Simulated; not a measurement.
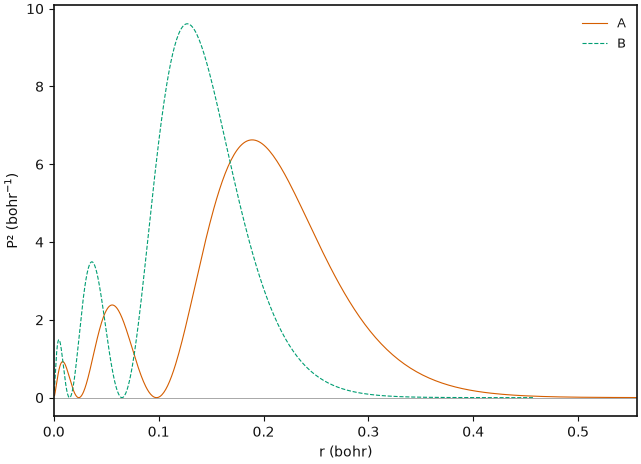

Two nuclei with the same 15 electrons, [Ne] 3s2 3p3 (3p1/2: 2, 3p3/2: 1), were computed: Pu⁷⁹⁺; Yb⁵⁵⁺. Level of theory: Dirac Kohn-Sham, PBE, spin-unpolarised, spherical densities, finite nucleus. Computed with the in-house radial solver.

The plot shows P² of the 3s orbital in both runs (large components where relativistic).

Assign A and B.

Answer. A is Yb⁵⁵⁺ (⟨r⟩ = 0.199 bohr, eigenvalue −5724 eV); B is Pu⁷⁹⁺ (⟨r⟩ = 0.133 bohr, eigenvalue −12.10 keV). The larger nuclear charge pulls the orbital in.

Time and hardware: two timed runs behind this needed 0.05 s of wall time each, on one thread (processor not recorded).
